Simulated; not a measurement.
# Na on Ag(111): change of the work function

Wanted: Δφ(θ) for Na/Ag(111), starting from the fcc site.

Program: an electronic-structure code. Level of theory: plane-wave DFT, PBE, built-in PAW. Results are calculated unless marked as measured.

## 1. Set-up

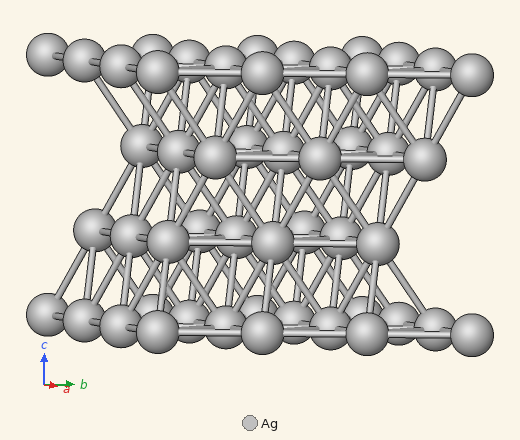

The starting structure, seen from the side, with the c axis up (silver light grey). 3×3×1 cells are drawn. Some periodic images of atoms are drawn too.

The cell holds 4 atoms: 4 Ag. Its edges and angles: a = 2.892 Å, b = 2.892 Å, c = 25.084 Å, α = 90.0°, β = 90.0°, γ = 60.0°. Vacuum lies along c.

Structure file:

```cif
data_structure
_symmetry_space_group_name_H-M 'P 1'
_symmetry_Int_Tables_number 1
_cell_length_a 2.8921
_cell_length_b 2.8921
_cell_length_c 25.0841
_cell_angle_alpha 90.000
_cell_angle_beta 90.000
_cell_angle_gamma 60.000
_cell_volume 181.70
loop_
_atom_site_label
_atom_site_type_symbol
_atom_site_fract_x
_atom_site_fract_y
_atom_site_fract_z
_atom_site_occupancy
Ag1 Ag 0.00000 0.00000 0.35879 1
Ag2 Ag 0.33333 0.33333 0.45293 1
Ag3 Ag 0.66667 0.66667 0.54707 1
Ag4 Ag 0.00000 0.00000 0.64121 1
```

## 2. The clean slab

The bare slab comes first, as the zero from which every change is counted. The two lowest layers are held at bulk places and the upper ones relax. The dipole correction removes the false field that a one-sided slab makes across the periodic vacuum, so each face gets a flat vacuum level of its own.

File input.yaml:

```yaml
crystal:
  lattice:
    - [2.8920667351, 0.0, 0.0]
    - [1.4460333675, 2.504603262, 0.0]
    - [0.0, 0.0, 25.084087803]
  atoms:
    - { symbol: Ag, position: [0.0, 0.0, 0.3587931947] }
    - { symbol: Ag, position: [0.3333333333, 0.3333333333, 0.4529310649] }
    - { symbol: Ag, position: [0.6666666667, 0.6666666667, 0.5470689351] }
    - { symbol: Ag, position: [0.0, 0.0, 0.6412068053] }
kpoints:
  mp_grid: { grid: [12, 12, 1] }
hamiltonian:
  xc: pbe
scf:
  occupations: { method: fermi_dirac, width: 0.1 }
  convergence: { dr2_threshold: 1.0e-08 }
efield:
  axis: 3
  dipole_correction: true
  ramp_position: 0.97
  ramp_width: 0.06
relax:
  f_tol: 0.02
  max_steps: 60
  constraints: [{ sites: [0, 1] }]
output:
  write_potential: true
  write_density: true
  volumetric_format: npy
```

Launch:

```sh
dft run input.yaml --threads 4 --pin off --max-ram 16384MiB --backend cpu --events-out ev --progress --plain --runs-dir out
```

Numbers of over 12 decimals in the logs are rounded to 6 here.

The program printed:

```text
Engine: dft, aarch64-unknown-linux-gnu
Pseudopotentials: kind: paw
Pseudopotential: Ag, paw, valence charge 19, recommended cutoff 420 eV (normal), Ag.paw
Functional definition: PBE
  parameter kappa = 0.804
  parameter beta = 0.066725
  exchange = pbe_x(kappa = kappa, mu = beta*pi^2/3)
  correlation = pbe_c(beta = beta)
Crystal: 4 atoms, lattice volume = 181.696 Å³
Basis set: ecut = 420 eV, 3551 PW (Γ), exchange–correlation on 40×40×360 points (8 copies of the dense FFT grid, shifted against one another)
Bands: 46, of which v1, the nominal top of the filled ones, is band 38 counted from 1 (37 counted from 0)
Symmetry: 6 space group operations
k-points: 19 of 144 (time reversal used)
Non-local potential: Ag, projectors of the file, l = 0: 3, l = 1: 2, l = 2: 2, l = 3: 1
PAW form: soft (Blöchl's): semilocal exchange-correlation on the pseudo side does not see the compensation charge
PAW one-centre angular grid: Ag, 590 points (default); XC on 64 Gauss nodes
Initial density: superposition of atomic densities (neutral atoms: chi_scale 0, normalization atom), corrected by the library's trained network
Initial wavefunctions: pseudopotential atomic-orbital guess
Functional: x = pbe(κ = 0.804, μ = 0.219515), c = pbe(β = 0.066725)
SCF iter   1: F=—  HF=-30361.536039 eV  |F-HF|=—  |Δ(HF+E_count)|=         —  Δρ=1.43e-3  dr2=2.13e-2  ethr=1.77e-3  p=0.000 e·Å  D=4.57e-14 V/Å  ΔV_dip=-0.00 eV  dr2_dipole=1.51e-9  V_vac-E_F(+/−)=4.39/4.39 eV  ⟨swp⟩=7.4  Hψ=3672  notcnv=0  defer=12
efield: sawtooth ramp at fractional position 0.9700 (set: `efield.ramp_position`, or a place that a band, a saddle search or an elastic batch's reference lends), width 0.0600; the density the first Hamiltonian is built on has a dipole p = 0.000 e·Å; the dipole correction subtracts the counter field D = 4.57e-14 V/Å, which shifts the + side's vacuum level by -0.00 eV against the − side's; the planar-averaged density in the ramp window peaks in size at 3.3e-6 e/Å³
preconditioner: auto → LDOS  [metal: Δε(μ)=0.132 eV  Ē_g=9.346 eV  σ=0.100 eV  W_gap=0.32  n_scr=18 (ndim 8)  ℏωp=18.3 eV  f_vac=0.583  D(μ)=0.82/eV (n_scr^D=6)  β→1.0]
SCF iter   2: F=—  HF=-30361.540494 eV  |F-HF|=—  |Δ(HF+E_count)|=   4.46e-3  Δρ=1.71e-3  dr2=1.09e-2  ethr=2.80e-5  p=-0.000 e·Å  D=-9.70e-6 V/Å  ΔV_dip=0.00 eV  dr2_dipole=2.60e-10  V_vac-E_F(+/−)=4.43/4.43 eV  ⟨swp⟩=2.2  Hψ=1740  notcnv=0  defer=25
SCF iter   3: F=—  HF=-30361.538916 eV  |F-HF|=—  |Δ(HF+E_count)|=   1.58e-3  Δρ=5.15e-4  dr2=3.95e-4  ethr=1.43e-5  p=-0.000 e·Å  D=-2.40e-6 V/Å  ΔV_dip=0.00 eV  dr2_dipole=6.36e-10  V_vac-E_F(+/−)=4.45/4.45 eV  ⟨swp⟩=2.0  Hψ=1312  notcnv=0  defer=25
SCF iter   4: F=—  HF=-30361.538833 eV  |F-HF|=—  |Δ(HF+E_count)|=   8.26e-5  Δρ=7.08e-5  dr2=1.22e-5  ethr=5.20e-7  p=-0.000 e·Å  D=-1.66e-6 V/Å  ΔV_dip=0.00 eV  dr2_dipole=2.09e-10  V_vac-E_F(+/−)=4.45/4.45 eV  ⟨swp⟩=3.2  Hψ=1672  notcnv=0  defer=25
SCF iter   5: F=—  HF=-30361.538818 eV  |F-HF|=—  |Δ(HF+E_count)|=   1.50e-5  Δρ=2.65e-5  dr2=1.77e-6  ethr=1.60e-8  p=-0.000 e·Å  D=-4.26e-8 V/Å  ΔV_dip=0.00 eV  dr2_dipole=2.43e-12  V_vac-E_F(+/−)=4.45/4.45 eV  ⟨swp⟩=2.6  Hψ=1527  notcnv=0  defer=25
SCF iter   6: F=—  HF=-30361.538866 eV  |F-HF|=—  |Δ(HF+E_count)|=   4.84e-5  Δρ=9.20e-6  dr2=1.40e-7  ethr=2.33e-9  p=0.000 e·Å  D=9.11e-8 V/Å  ΔV_dip=-0.00 eV  dr2_dipole=3.10e-13  V_vac-E_F(+/−)=4.46/4.46 eV  ⟨swp⟩=2.1  Hψ=1220  notcnv=0  defer=25
SCF iter   7: F=—  HF=-30361.538866 eV  |F-HF|=—  |Δ(HF+E_count)|=   3.56e-8  Δρ=3.14e-6  dr2=2.09e-8  ethr=1.84e-10  p=0.000 e·Å  D=3.63e-8 V/Å  ΔV_dip=-0.00 eV  dr2_dipole=4.86e-13  V_vac-E_F(+/−)=4.46/4.46 eV  ⟨swp⟩=2.4  Hψ=1593  notcnv=0  defer=25
SCF iter   8: F=-30361.538866 eV  HF=-30361.538866 eV  |F-HF|=2.70e-9  |Δ(HF+E_count)|=   5.37e-9  Δρ=6.78e-7  dr2=5.63e-10  ethr=1.32e-11  p=-0.000 e·Å  D=-3.59e-9 V/Å  ΔV_dip=0.00 eV  dr2_dipole=3.26e-14  V_vac-E_F(+/−)=4.46/4.46 eV  ⟨swp⟩=8.7  Hψ=5215  notcnv=0
SCF 1 converged in 8 iterations: F = -30361.538866 eV  dr2 = 5.63e-10
  greatest PAW one-centre occupation: 1.000 electrons in one spin orbital (limit 2), on the Ag atom at site 1 (counted from 0), in its partial waves of l = 0
relax step   1: F+E_penalty+E_count = -30361.53886649 eV  Δ(F+E_penalty+E_count) = +0.000e0 eV  max|allowed force component| = 1.394e-1 eV/Å  Δτ_max = 0.0000 Å  (8 SCF iters, accepted)
Initial density: handed on by an earlier stage of this run
Initial wavefunctions: those handed on with the density
iter 1 solved again at ethr=1.65e-5 eV; its pass at ethr=3.10e-3 eV (dr2=1.25e-2 eV) is discarded
SCF iter   1: F=—  HF=-30361.545693 eV  |F-HF|=—  |Δ(HF+E_count)|=         —  Δρ=2.56e-3  dr2=1.12e-2  ethr=1.65e-5  p=-0.000 e·Å  D=-2.39e-8 V/Å  ΔV_dip=0.00 eV  dr2_dipole=8.08e-5  V_vac-E_F(+/−)=4.45/4.45 eV  ⟨swp⟩=2.0  Hψ=3443  notcnv=0  defer=33
efield: sawtooth ramp at fractional position 0.9700 (set: `efield.ramp_position`, or a place that a band, a saddle search or an elastic batch's reference lends), width 0.0600; the density the first Hamiltonian is built on has a dipole p = -0.000 e·Å; the dipole correction subtracts the counter field D = -2.39e-8 V/Å, which shifts the + side's vacuum level by +0.00 eV against the − side's; the planar-averaged density in the ramp window peaks in size at 6.5e-7 e/Å³
preconditioner: auto → LDOS  [metal: Δε(μ)=0.209 eV  Ē_g=9.267 eV  σ=0.100 eV  W_gap=0.48  n_scr=18 (ndim 8)  ℏωp=18.3 eV  f_vac=0.579  D(μ)=0.92/eV (n_scr^D=6)  β→1.0]
SCF iter   2: F=—  HF=-30361.545710 eV  |F-HF|=—  |Δ(HF+E_count)|=   1.70e-5  Δρ=2.20e-3  dr2=1.62e-2  ethr=1.47e-5  p=0.001 e·Å  D=1.26e-3 V/Å  ΔV_dip=-0.03 eV  dr2_dipole=1.53e-3  V_vac-E_F(+/−)=4.40/4.43 eV  ⟨swp⟩=2.1  Hψ=1485  notcnv=0  defer=33
SCF iter   3: F=—  HF=-30361.542220 eV  |F-HF|=—  |Δ(HF+E_count)|=   3.49e-3  Δρ=4.16e-4  dr2=3.20e-4  ethr=1.47e-5  p=-0.002 e·Å  D=-1.87e-3 V/Å  ΔV_dip=0.05 eV  dr2_dipole=4.02e-5  V_vac-E_F(+/−)=4.49/4.44 eV  ⟨swp⟩=2.0  Hψ=1399  notcnv=0  defer=33
SCF iter   4: F=—  HF=-30361.542196 eV  |F-HF|=—  |Δ(HF+E_count)|=   2.40e-5  Δρ=2.30e-4  dr2=1.11e-4  ethr=4.21e-7  p=-0.001 e·Å  D=-1.01e-3 V/Å  ΔV_dip=0.03 eV  dr2_dipole=2.24e-7  V_vac-E_F(+/−)=4.47/4.44 eV  ⟨swp⟩=2.2  Hψ=1528  notcnv=0  defer=33
SCF iter   5: F=—  HF=-30361.542168 eV  |F-HF|=—  |Δ(HF+E_count)|=   2.84e-5  Δρ=3.25e-5  dr2=3.43e-6  ethr=1.46e-7  p=-0.001 e·Å  D=-1.14e-3 V/Å  ΔV_dip=0.03 eV  dr2_dipole=7.57e-7  V_vac-E_F(+/−)=4.47/4.44 eV  ⟨swp⟩=2.0  Hψ=1327  notcnv=0  defer=33
SCF iter   6: F=—  HF=-30361.542212 eV  |F-HF|=—  |Δ(HF+E_count)|=   4.44e-5  Δρ=1.26e-5  dr2=3.00e-7  ethr=4.51e-9  p=-0.001 e·Å  D=-1.17e-3 V/Å  ΔV_dip=0.03 eV  dr2_dipole=8.95e-9  V_vac-E_F(+/−)=4.47/4.44 eV  ⟨swp⟩=2.0  Hψ=1297  notcnv=0  defer=33
SCF iter   7: F=—  HF=-30361.542212 eV  |F-HF|=—  |Δ(HF+E_count)|=   9.42e-8  Δρ=3.85e-6  dr2=3.53e-8  ethr=3.94e-10  p=-0.001 e·Å  D=-1.17e-3 V/Å  ΔV_dip=0.03 eV  dr2_dipole=3.57e-12  V_vac-E_F(+/−)=4.47/4.44 eV  ⟨swp⟩=2.0  Hψ=1501  notcnv=0  defer=33
SCF iter   8: F=-30361.542212 eV  HF=-30361.542212 eV  |F-HF|=3.05e-9  |Δ(HF+E_count)|=   2.53e-8  Δρ=8.96e-7  dr2=1.20e-9  ethr=1.32e-11  p=-0.001 e·Å  D=-1.16e-3 V/Å  ΔV_dip=0.03 eV  dr2_dipole=2.29e-11  V_vac-E_F(+/−)=4.47/4.44 eV  ⟨swp⟩=9.0  Hψ=5321  notcnv=0
SCF 2 converged in 8 iterations: F = -30361.542212 eV  dr2 = 1.20e-9
relax step   2: F+E_penalty+E_count = -30361.54221216 eV  Δ(F+E_penalty+E_count) = -3.346e-3 eV  max|allowed force component| = 5.879e-2 eV/Å  Δτ_max = 0.1208 Å  (8 SCF iters, accepted)
SCF iter   1: F=—  HF=-30361.543977 eV  |F-HF|=—  |Δ(HF+E_count)|=         —  Δρ=9.71e-4  dr2=1.77e-3  ethr=2.01e-5  p=-0.001 e·Å  D=-1.16e-3 V/Å  ΔV_dip=0.03 eV  dr2_dipole=5.25e-5  V_vac-E_F(+/−)=4.48/4.45 eV  ⟨swp⟩=3.8  Hψ=2048  notcnv=0  defer=33
efield: sawtooth ramp at fractional position 0.9700 (set: `efield.ramp_position`, or a place that a band, a saddle search or an elastic batch's reference lends), width 0.0600; the density the first Hamiltonian is built on has a dipole p = -0.001 e·Å; the dipole correction subtracts the counter field D = -1.16e-3 V/Å, which shifts the + side's vacuum level by +0.03 eV against the − side's; the planar-averaged density in the ramp window peaks in size at 7.8e-7 e/Å³
preconditioner: auto → LDOS  [metal: Δε(μ)=0.206 eV  Ē_g=9.288 eV  σ=0.100 eV  W_gap=0.47  n_scr=18 (ndim 8)  ℏωp=18.3 eV  f_vac=0.581  D(μ)=0.89/eV (n_scr^D=6)  β→1.0]
SCF iter   2: F=—  HF=-30361.544031 eV  |F-HF|=—  |Δ(HF+E_count)|=   5.33e-5  Δρ=9.28e-4  dr2=2.53e-3  ethr=2.33e-6  p=-0.002 e·Å  D=-1.70e-3 V/Å  ΔV_dip=0.04 eV  dr2_dipole=3.84e-5  V_vac-E_F(+/−)=4.50/4.46 eV  ⟨swp⟩=2.7  Hψ=1897  notcnv=0  defer=33
SCF iter   3: F=—  HF=-30361.543457 eV  |F-HF|=—  |Δ(HF+E_count)|=   5.73e-4  Δρ=1.90e-4  dr2=6.10e-5  ethr=2.33e-6  p=-0.001 e·Å  D=-6.14e-4 V/Å  ΔV_dip=0.02 eV  dr2_dipole=4.87e-6  V_vac-E_F(+/−)=4.47/4.45 eV  ⟨swp⟩=2.0  Hψ=1396  notcnv=0  defer=33
SCF iter   4: F=—  HF=-30361.543444 eV  |F-HF|=—  |Δ(HF+E_count)|=   1.35e-5  Δρ=8.92e-5  dr2=1.40e-5  ethr=8.03e-8  p=-0.001 e·Å  D=-8.67e-4 V/Å  ΔV_dip=0.02 eV  dr2_dipole=8.57e-9  V_vac-E_F(+/−)=4.47/4.45 eV  ⟨swp⟩=2.5  Hψ=1546  notcnv=0  defer=33
SCF iter   5: F=—  HF=-30361.543441 eV  |F-HF|=—  |Δ(HF+E_count)|=   2.96e-6  Δρ=1.46e-5  dr2=9.74e-7  ethr=1.84e-8  p=-0.001 e·Å  D=-8.27e-4 V/Å  ΔV_dip=0.02 eV  dr2_dipole=2.55e-7  V_vac-E_F(+/−)=4.47/4.45 eV  ⟨swp⟩=2.0  Hψ=1332  notcnv=0  defer=33
SCF iter   6: F=—  HF=-30361.543462 eV  |F-HF|=—  |Δ(HF+E_count)|=   2.13e-5  Δρ=4.76e-6  dr2=6.36e-8  ethr=1.28e-9  p=-0.001 e·Å  D=-8.00e-4 V/Å  ΔV_dip=0.02 eV  dr2_dipole=9.83e-9  V_vac-E_F(+/−)=4.47/4.45 eV  ⟨swp⟩=2.0  Hψ=1200  notcnv=0  defer=33
SCF iter   7: F=—  HF=-30361.543462 eV  |F-HF|=—  |Δ(HF+E_count)|=   2.79e-8  Δρ=1.89e-6  dr2=1.05e-8  ethr=1.32e-11  p=-0.001 e·Å  D=-7.97e-4 V/Å  ΔV_dip=0.02 eV  dr2_dipole=1.56e-11  V_vac-E_F(+/−)=4.47/4.45 eV  ⟨swp⟩=9.1  Hψ=5612  notcnv=0
SCF iter   8: F=-30361.543462 eV  HF=-30361.543462 eV  |F-HF|=1.14e-9  |Δ(HF+E_count)|=   4.16e-9  Δρ=4.66e-7  dr2=2.72e-10  ethr=1.32e-11  p=-0.001 e·Å  D=-7.96e-4 V/Å  ΔV_dip=0.02 eV  dr2_dipole=1.28e-13  V_vac-E_F(+/−)=4.47/4.45 eV  ⟨swp⟩=8.2  Hψ=5047  notcnv=0
SCF 3 converged in 8 iterations: F = -30361.543462 eV  dr2 = 2.72e-10
relax step   3: F+E_penalty+E_count = -30361.54346218 eV  Δ(F+E_penalty+E_count) = -1.250e-3 eV  max|allowed force component| = 3.526e-3 eV/Å  Δτ_max = 0.0437 Å  (8 SCF iters, accepted)
NSCF: frozen V_eff on 19 k-points
the band table was solved once a step of the walk had ended and its energy, with any forces and stress, was formed, with the checks that follow a solve (4634 applications of the Hamiltonian). They found nothing against the state; the energy, forces and stress were not computed again (output.eigenvalues in the input reference)
SCF converged after 8 iterations
Free energy (F): -30361.543462 eV
Harris-Foulkes:  -30361.543462 eV  (|F-HF|=1.14e-9)
Internal energy: -30361.511446 eV  (E = F + TS)
E sigma→0 (E₀):  -30361.527454 eV
Entropy (-TS):   -0.032016 eV (-8.004 meV/atom)
Fermi energy:    3.774940 eV
Dipole field:    D = -0.000797 V/Å  (p = -0.000800 e·Å, saw-weighted, corrected)
Work function:   Φ+ = 4.4694 eV   Φ− = 4.4494 eV
Levels:          The Fermi level and band energies are counted from a zero that moves with the ramp; work functions are not
--- Per-component energies (eV) ---
  E_band       = -1960.547772
  E_kinetic    = 2109.099074
  E_local      = -128020.276721  (includes V_loc(G=0)·N_el)
  E_nonlocal   = 320.756909
  E_hartree    = 63107.808712
  E_xc         = -738.272181
  E_vxc        = -937.843934  (∫ρ·V_xc dr)
  E_paw        = -15609.056264  (= ΣΔE_a)
  E_vpaw       = -1647.903651  (= ΣTr[D̂ρ^β])
  E_aug_tail   = 0.001306  (compensation charges beyond the density's cutoff)
  E_efield     = 0.000000  (sawtooth field / dipole correction)
  E_vefield    = 0.001582  (∫n·V_field dr)
  E_ewald      = 48468.427718
  E_smearing   = -0.032016  (= −TS)
  E_closure    = -0.000000  (closes the sum)
  Σ components = -30361.543462   (vs F -30361.543462, Δ=0.00e0)
--- Forces (eV/Å), atoms counted from 1 ---
  atom   1  Ag    -0.00000000     0.00000000    -0.13252267
  atom   2  Ag     0.00000000    -0.00000000     0.12981901
  atom   3  Ag    -0.00000000    -0.00000000     0.00352623
  atom   4  Ag    -0.00000000     0.00000000    -0.00082127
  max |Σ_I F_I| component: 1.31e-6 eV/Å
--- Band table (eV; the first three rows and the last of 19) ---
  k-point 0: bands = [... 34 lower, 0.3804, 0.4880, 0.4880, 0.7234, 0.7234, 2.7357, 3.9494, 7.7601, ... 4 higher]
  k-point 1: bands = [... 34 lower, 0.3192, 0.4035, 0.4876, 0.7293, 1.0045, 3.0032, 4.3438, 7.8970, ... 4 higher]
  k-point 2: bands = [... 34 lower, 0.1786, 0.4121, 0.4831, 0.7430, 1.5725, 3.6517, 5.3129, 8.3086, ... 4 higher]
  k-point 18: bands = [... 34 lower, 0.6631, 0.6714, 7.1502, 7.3285, 7.3357, 8.0731, 8.0825, 8.4313, ... 4 higher]
--- Relaxed structure (3 steps of the walk, 3 accepted, 0 SCFs on fresh bases) ---
  F+E_penalty+E_count = -30361.54346218 eV   max|allowed force component| = 3.526e-3 eV/Å
  atoms:
    - { symbol: Ag, position: [0.0, 0.0, 0.3587931947] }
    - { symbol: Ag, position: [0.333333, 0.333333, 0.452931] }
    - { symbol: Ag, position: [0.666667, 0.666667, 0.548158] }
    - { symbol: Ag, position: [2.5445411143007138e-18, -1.1400014308197316e-18, 0.644283] }
```

Wall time 10 s (4 threads of Arm Neoverse V1, shared host); peak memory 0.51 GiB.

The steps of the relaxation:

| step | energy less that of the first step (eV) | largest force component (eV/Å) |
| --- | --- | --- |
| 1 | 0.0000 | 0.1394 |
| 2 | -0.0033 | 0.0588 |
| 3 | -0.0046 | 0.0035 |

Forces are held to the 6 operations that the run works with; a distortion that breaks them can't arise in this run.

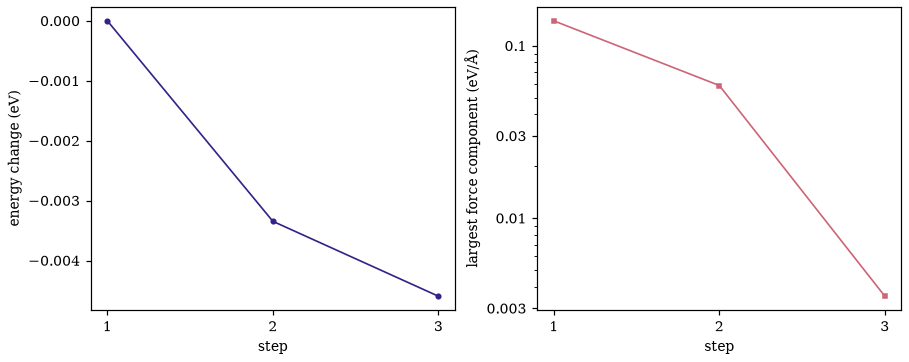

Energy and largest force along the relaxation.

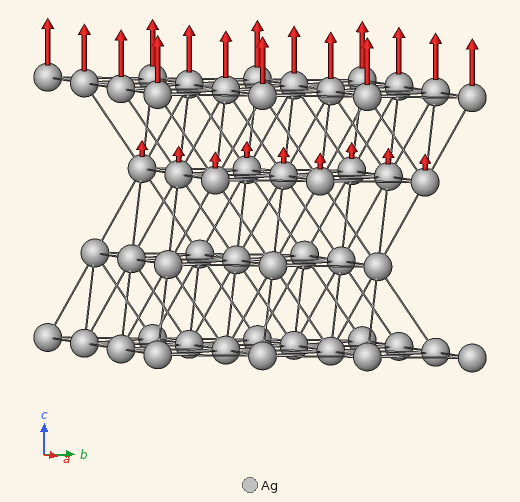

Displacements in the relaxation, exaggerated; the longest in the cell stands for 0.08 Å. 3×3×1 cells are drawn. Some periodic images of atoms are drawn too.

The atoms that moved most (Å):

| atom | dx | dy | dz | length |
| --- | --- | --- | --- | --- |
| Ag4 | 0.000 | 0.000 | 0.077 | 0.077 |
| Ag3 | 0.000 | 0.000 | 0.027 | 0.027 |

Final coordinates:

```xyz
4
Lattice="2.8921 0.0000 0.0000 1.4460 2.5046 0.0000 0.0000 0.0000 25.0841" Properties=species:S:1:pos:R:3
Ag    0.0000    0.0000    9.0000
Ag    1.4460    0.8349   11.3614
Ag    2.8921    1.6697   13.7500
Ag    0.0000    0.0000   16.1612
```

This step gave:

| Quantity | Value |
| --- | --- |
| energy at zero smearing | -30361.5275 eV |
| work function, upper face | 4.469 eV |
| dipole along the normal | -8.00e-4 e·Å |

Running mean over 2.361 Å of the planar mean; the ramp of the sawtooth is left out. Table of electron's electrostatic potential energy less the Fermi level by z:

| z (Å) | electron's electrostatic potential energy less the Fermi level (eV) |
| --- | --- |
| 4 | 4.45 |
| 6 | 4.38 |
| 8 | -2.25 |
| 10 | -6.03 |
| 12 | -5.92 |
| 14 | -5.97 |
| 16 | -5.86 |
| 18 | 2.97 |
| 20 | 4.46 |
| 22 | 4.47 |

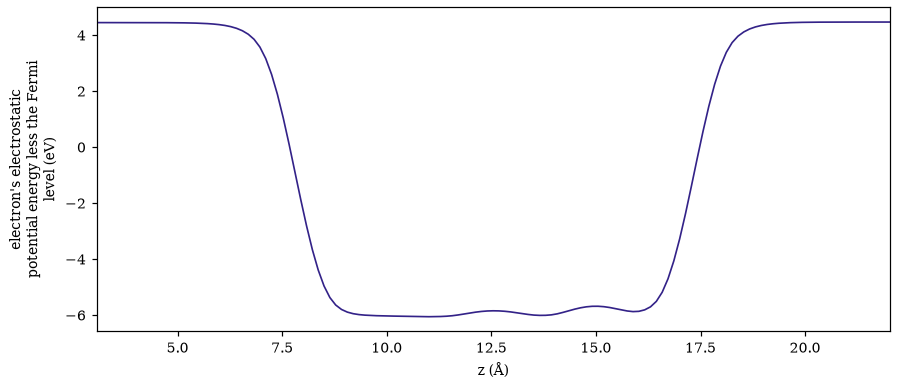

Electron's electrostatic potential energy less the Fermi level, plotted against z.

The relaxation took 3 steps and lowered the energy by 0.0046 eV; the largest force on the free atoms ends at 0.0035 eV/Å.

The work function of the upper face is 4.47 eV.

(Continued in part 2 of 4.)

[Logs are printed without paths, hosts, clocks, repeated set-up lines and the standing remarks that a program may print on its own settings, such as how far it seeks lower states.]

[Hosts, paths, dates, database ids (printed as entryN), source tags and the programs' standing remarks are cut or masked in the printed files.]

[Maps of the electrostatic potential energy from the program leave out the sawtooth potential of an applied field or a dipole correction, so their vacuum need not be flat; planar profiles and work functions include it.]
